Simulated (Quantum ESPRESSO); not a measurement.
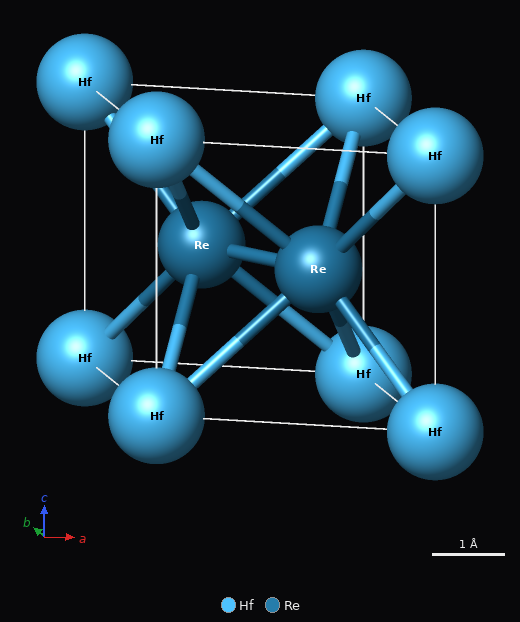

The structure (ball-and-stick view of the cell of the calculation, seen slightly off an axis). An atom can appear more than once, as a periodic image. Near neighbours in the periodic cell (some may lie outside the picture): Hf has 12 Re at 3.05 Å; Re has 6 Hf at 3.05 Å and 3 Re at 2.33 Å.

Relaxation of cell and atoms of HfRe2

HfRe2 (3 atoms in the cell), computed with Kohn-Sham DFT of a periodic cell, PBE with D3, PseudoDojo 0.4.1 SR LDA standard, no spin polarisation (Quantum ESPRESSO 7.5).

The structure was made by swapping elements on the sites of another compound; it need not be a known phase. The run did not end well.

## Input
```python
import numpy as np
from ase.calculators.espresso import Espresso, EspressoProfile
from ase.io import read

atoms = read('HfRe2.xyz')

input_data = {
    'control': {'calculation': 'scf', 'prefix': 'pwscf', 'outdir': './tmp', 'tprnfor': True, 'tstress': True, 'disk_io': 'low'},
    'system': {'ecutwfc': 72.0, 'nbnd': 30, 'input_dft': 'pbe', 'occupations': 'smearing', 'smearing': 'gaussian', 'degauss': 0.00999582, 'vdw_corr': 'grimme-d3', 'dftd3_version': 3},
    'electrons': {'conv_thr': 6e-10, 'electron_maxstep': 120, 'mixing_beta': 0.5},
}
pseudopotentials = {'Hf': 'Hf.upf', 'Re': 'Re.upf'}
profile = EspressoProfile(command='pw.x', pseudo_dir='pseudo')
dft = Espresso(profile=profile, input_data=input_data, pseudopotentials=pseudopotentials, kpts=(4, 4, 4), koffset=(0, 0, 0))
atoms.calc = dft

from ase.optimize import FIRE
from ase.filters import FrechetCellFilter
done = FIRE(FrechetCellFilter(atoms), trajectory='opt.traj').run(fmax=0.02, steps=30)
print('converged', done)
print('cell (A)', np.round(atoms.cell.cellpar(), 5))
print(f'energy {atoms.get_potential_energy():.8f} eV')
print('forces (eV/A)')
print(np.round(atoms.get_forces(), 6))
print('stress (eV/A^3, Voigt)')
print(np.round(atoms.get_stress(), 8))
print(f'Fermi level {dft.get_fermi_level():.4f} eV')
```

## File HfRe2.xyz
```
3
Lattice="4.0378696200 0.0000000000 0.0000000000 -2.0189348100 3.4968976700 0.0000000000 0.0000000000 0.0000000000 3.9363723900" Properties=species:S:1:pos:R:3 pbc="T T T"
Hf     0.0000000000      0.0000000000      0.0000000000
Re    -0.0000000202      2.3312651250      1.9681861950
Re     2.0189348302      1.1656325450      1.9681861950
```

Hardware: 1 thread of Intel Xeon (Sapphire Rapids), 16 GiB of memory available, shared host.

Run as:
```bash
OMP_NUM_THREADS=1 python run.py
```

## What the program printed
```
Step          Energy          fmax
FIRE:    0    -6276.255238        2.275753
FIRE:    1    -6276.344301        1.629372
FIRE:    2    -6276.433030        0.617452
FIRE:    3    -6276.450714        0.995911
FIRE:    4    -6276.454037        0.973448
FIRE:    5    -6276.460117        0.934316
FIRE:    6    -6276.468116        0.876321
FIRE:    7    -6276.476965        0.804612
FIRE:    8    -6276.485828        0.724675
FIRE:    9    -6276.494254        0.644144
FIRE:   10    -6276.502524        0.571807
FIRE:   11    -6276.512279        0.509689
FIRE:   12    -6276.524904        0.471172
FIRE:   13    -6276.541559        0.453020
FIRE:   14    -6276.561824        0.425886
FIRE:   15    -6276.582324        0.399299
FIRE:   16    -6276.601391        0.514137
FIRE:   17    -6276.642451        1.116290
FIRE:   18    -6276.739693        1.381101
FIRE:   19    -6276.861634        1.122322
FIRE:   20    -6276.977901        0.887090
FIRE:   21    -6277.140657        0.583958
FIRE:   22    -6277.124991        0.917651
FIRE:   23    -6277.130115        0.858856
FIRE:   24    -6277.139036        0.751478
FIRE:   25    -6277.149630        0.609080
FIRE:   26    -6277.160152        0.439299
FIRE:   27    -6277.169115        0.268026
FIRE:   28    -6277.175051        0.225473
FIRE:   29    -6277.176713        0.139206
FIRE:   30    -6277.176773        0.135497
converged False
cell (A) [  4.43873   4.43873   3.02764  90.       90.      120.     ]
energy -6277.17677329 eV
forces (eV/A)
[[-0.  0.  0.]
 [-0. -0.  0.]
 [ 0.  0.  0.]]
stress (eV/A^3, Voigt)
[ 0.00593497  0.00593497  0.00786861  0.         -0.          0.        ]
Fermi level 19.9057 eV
```

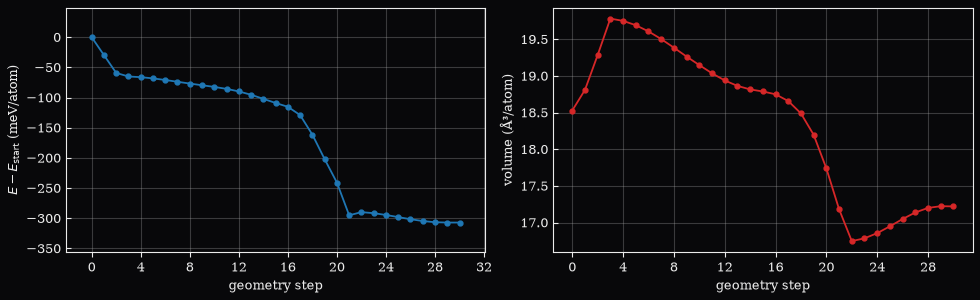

Progress of the relaxation, step by step (steps are counted from 0).

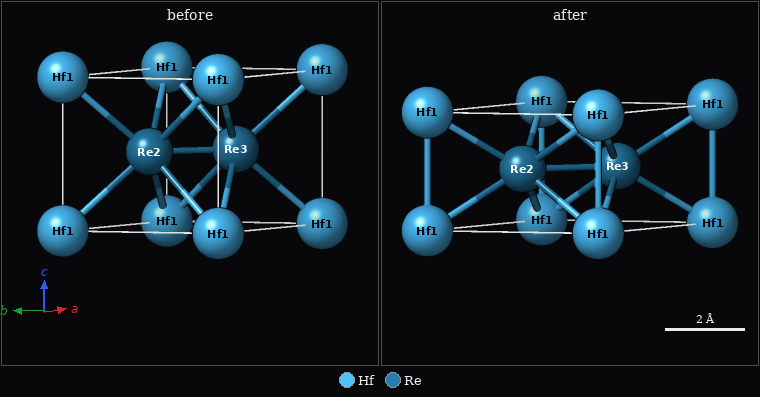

Before (left) and after (right) the relaxation, at one scale (ball-and-stick view of the cell of the calculation, seen at an oblique angle). The relaxation stopped without meeting its thresholds, so the last structure isn't shown to be converged. The atoms keep their places relative to the cell (all moves are under 0.005 Å). The volume changes by −7.1 %, with a = b 4.038 → 4.439 Å (+9.9 %), c 3.936 → 3.028 Å (−23.1 %). Among the contacts that change: Hf1–Hf1 3.936 → 3.028 Å, Re2–Re3 2.331 → 2.563 Å, Hf1–Re2 3.051 → 2.976 Å. The space group stays P6/mmm (No. 191). After 30 geometry steps the energy has fallen by 307 meV per atom. All forces vanish by symmetry, so only the cell relaxes. (Atoms are counted from 1 in the order of the input.)

## Outcome

| quantity | value |
| --- | --- |
| outcome | not converged |
| space group (tolerance 0.01 Å) | P6/mmm (191) |
| electrons treated | 42 |
| free energy | −6277.1773 eV |
| Fermi energy | 19.906 eV |
| gap on the k-point mesh | none (metallic) |
| pressure | −1.05 GPa |
| final volume | 51.66 Å³ |
| largest force (length of the vector) at the end | under 0.001 eV/Å |
| final cell | a = 4.439 Å, b = 4.439 Å, c = 3.028 Å, α = 90.00°, β = 90.00°, γ = 120.00° |
| wall time | 10 min |
| peak memory | 0.12 GiB |

## Diagnosis

The run did not converge. Its last values are not results. Further notes kept with the run: potentials made for another functional. Points of doubt noted for this run: coarse mesh; potentials made for another functional.
